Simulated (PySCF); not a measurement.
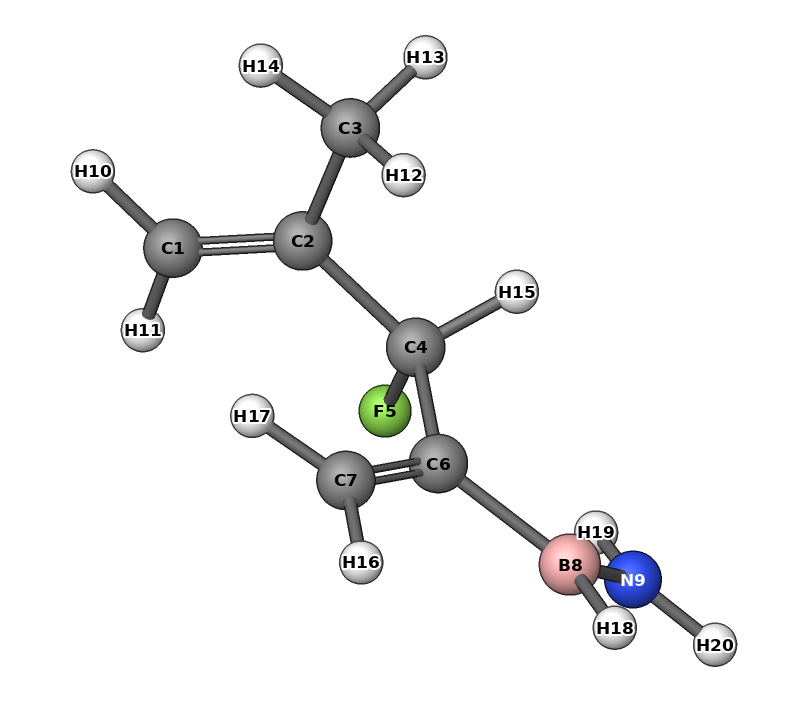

The questions are on ESP-fitted charges. The geometry was computed by an optimisation with GFN2-xTB. No frequency run is at hand to confirm it as a minimum. Level of theory: PBE0/pcSseg-1, gas phase (PySCF 2.14.0).

Give the ESP-fitted charges atom by atom.

```csv
atom,value (e)
C1,−0.60
C2,0.24
C3,−0.47
C4,0.07
F5,−0.24
C6,0.00
C7,−0.38
B8,0.30
N9,−0.84
H10,0.21
H11,0.23
H12,0.11
H13,0.14
H14,0.15
H15,0.09
H16,0.15
H17,0.19
H18,−0.11
H19,0.37
H20,0.37
```

The geometry is semi-empirical. Around B such bond lengths and angles can be off by a tenth of an ångström or more and by several degrees, and values that hang on the shape move with them.

The PBE0/pcSseg-1 NMR shielding run behind this (20 atoms in its input) took 66 s on one thread of Arm Neoverse N1, with a peak memory of 0.94 GiB. The host was shared with other jobs, which can slow a run.
